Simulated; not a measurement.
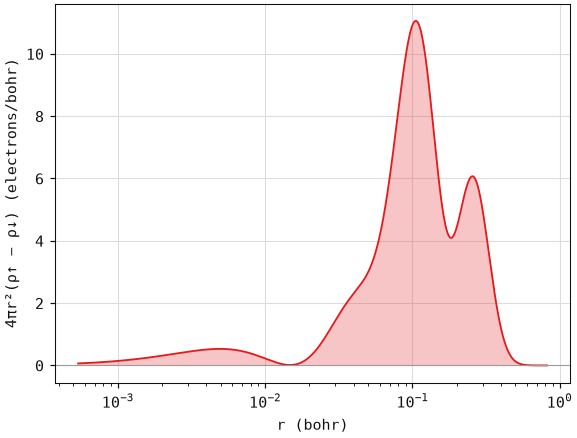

System: the Np⁷³⁺ ion, configuration [Ar] 3d1 4s1 (high spin). All numbers are computed, not measured: scalar-relativistic Kohn-Sham, BLYP, spin-polarised, spherical densities, finite nucleus (the in-house radial solver).

```
Z 93
configuration [Ar] 3d1 4s1
relativity scalar-relativistic
functional b88,lyp
spin polarised
nucleus finite rms 5.7436 fm
c 137.035999084
```

The plot shows the radial spin density.

Question: What does the plot show?

Answer: The curve integrates to 2 unpaired electrons, held by 3d (+1) and 4s (+1). Its largest value, 11.1 electrons/bohr, lies near r = 0.11 bohr. Regions of the opposite sign are negligible.

The run behind this took 0.19 s on one thread (processor not recorded).
